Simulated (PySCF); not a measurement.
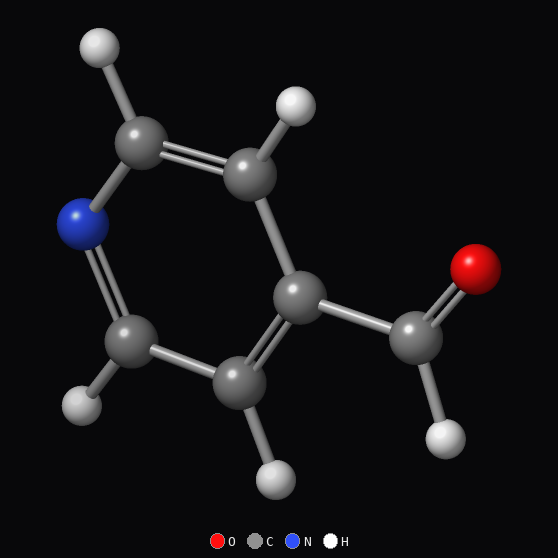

A ball-and-stick model of a molecule.

Count the atoms of each element.

C6H5NO, 13 atoms: 6 carbon, 5 hydrogen, 1 nitrogen and 1 oxygen.

Does it have rings?

Independent rings (smallest set): 1 of 6 members, 1 of them aromatic.

More results for the same structure follow; atom numbers are the same in all pictures, views and colours differ. The geometry was computed by an optimisation with PBE0-D3(BJ)/def2-TZVP. No frequency run is at hand to confirm it as a minimum.

## Shape

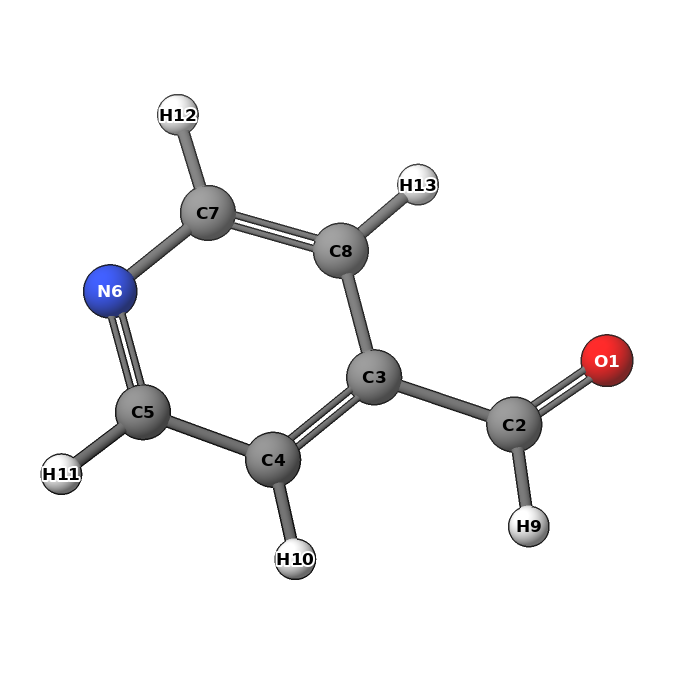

No frequency run is at hand to confirm it as a minimum.

Describe the coordination of atom 4.

C4 has 3 neighbours (C3 at 1.39, C5 at 1.39, H10 at 1.08 Å); the arrangement is trigonal planar.

What is the geometry at N6?

N6 has 2 neighbours (C5 at 1.33, C7 at 1.33 Å); the arrangement is bent.

What is the geometry at C5?

C5 has 3 neighbours (C4 at 1.39, N6 at 1.33, H11 at 1.09 Å); the arrangement is trigonal planar.

What is the geometry at C2?

C2 has 3 neighbours (O1 at 1.20, C3 at 1.48, H9 at 1.11 Å); the arrangement is trigonal planar.

What is the dihedral angle C2–C3–C4–C5?

180° in size, that is anti.

## Dipole moment

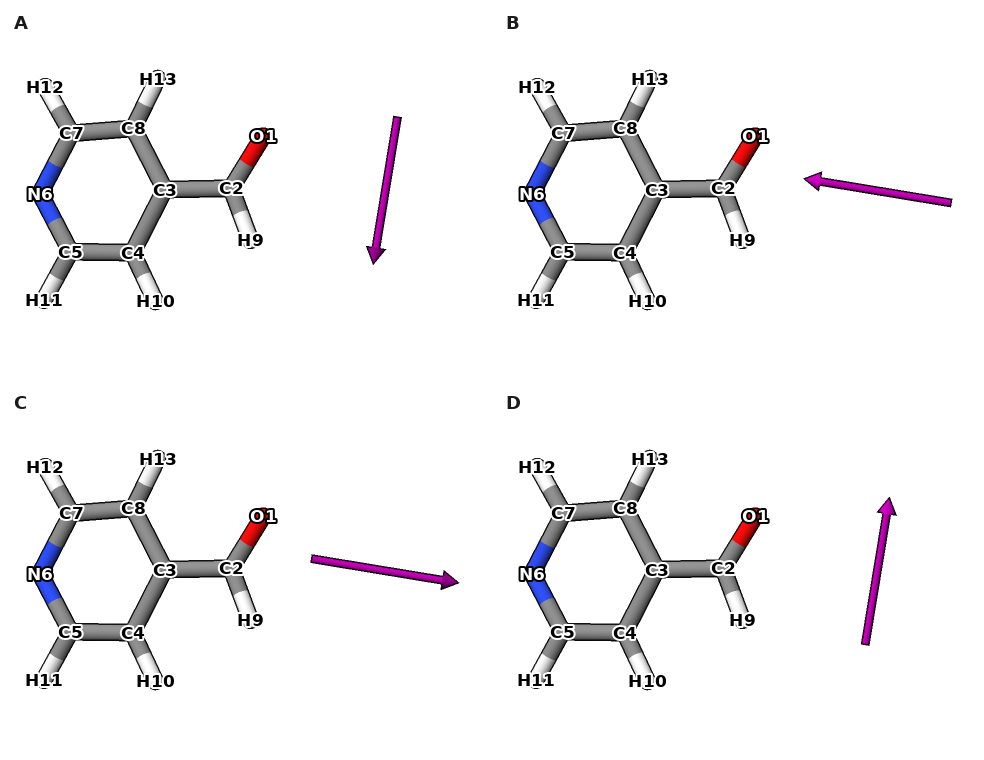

The same molecule four times, each with an arrow. No frequency run is at hand to confirm it as a minimum. Properties computed with PBE0/pcSseg-2, gas phase (PySCF 2.14.0).

Which arrow points along the dipole moment, from the negative to the positive end?

A. The dipole moment is 1.76 D; it points from the side of H13 to the side of H11 (the outermost atoms at the two ends).

## NMR shielding

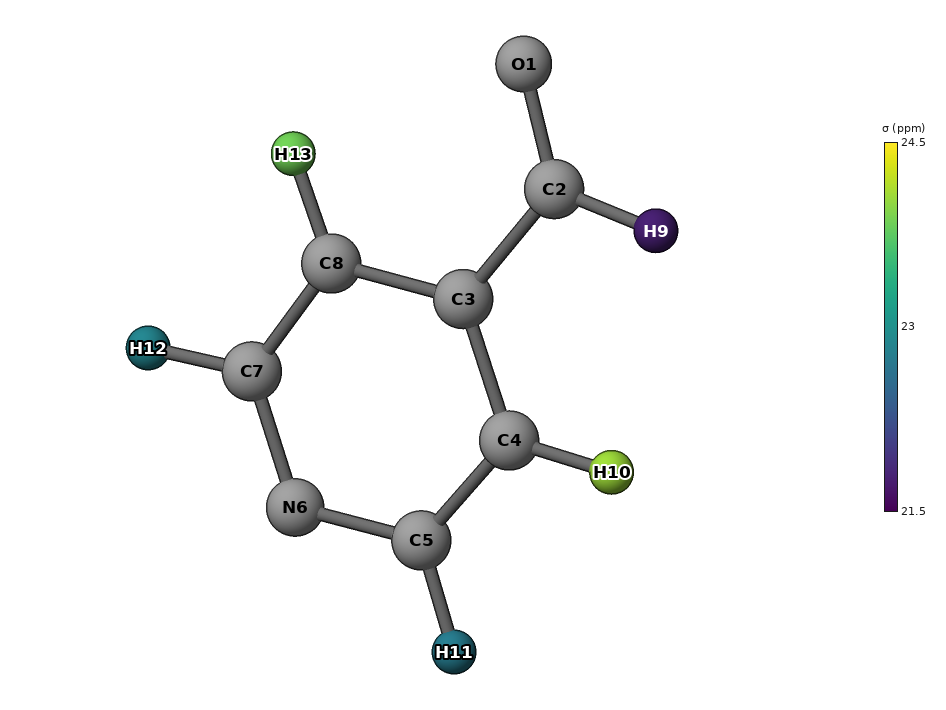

Atoms are coloured by their isotropic NMR shieldings (H only, the others grey). No frequency run is at hand to confirm it as a minimum. Method: GIAO WP04/pcSseg-2 NMR shielding, non-relativistic, IEF-PCM chloroform (PySCF 2.14.0).

List the isotropic NMR shieldings of the H atoms.

```tsv
atom	σ (ppm)
H9	21.77
H10	24.06
H11	22.75
H12	22.86
H13	23.85
```

## Quadrupole coupling

No frequency run is at hand to confirm it as a minimum. Electric field gradients from the ground-state density, PBE0/pcSseg-2 (PySCF 2.14.0), non-relativistic apart from any core potentials.

Give the largest field-gradient component, the quadrupole coupling constant and the asymmetry for 17O at O1 (Q = −25.6 mb), 14N at N6 (Q = 20.44 mb), 2H at H9 (Q = 2.86 mb), 2H at H10 (Q = 2.86 mb), 2H at H11 (Q = 2.86 mb), 2H at H12 (Q = 2.86 mb).

```json
{"atom": "O1", "V_zz (a.u.)": "−1.990", "e²qQ/h (MHz)": "11.97", "η": "0.59"}
{"atom": "N6", "V_zz (a.u.)": "−1.159", "e²qQ/h (MHz)": "−5.57", "η": "0.49"}
{"atom": "H9", "V_zz (a.u.)": "0.246", "e²qQ/h (MHz)": "0.165", "η": "0.04"}
{"atom": "H10", "V_zz (a.u.)": "0.291", "e²qQ/h (MHz)": "0.196", "η": "0.06"}
{"atom": "H11", "V_zz (a.u.)": "0.286", "e²qQ/h (MHz)": "0.192", "η": "0.07"}
{"atom": "H12", "V_zz (a.u.)": "0.286", "e²qQ/h (MHz)": "0.192", "η": "0.07"}
```

Wall-clock times with 13 atoms in the input: WP04/pcSseg-2 NMR shielding, 63 s; PBE0/pcSseg-2 NMR shielding, 65 s; PBE0-D3(BJ)/def2-TZVP geometry optimisation, 5.9 min. They ran on one thread of Arm Neoverse V1. Each time covers all that its run computed. The hosts were shared with other jobs.
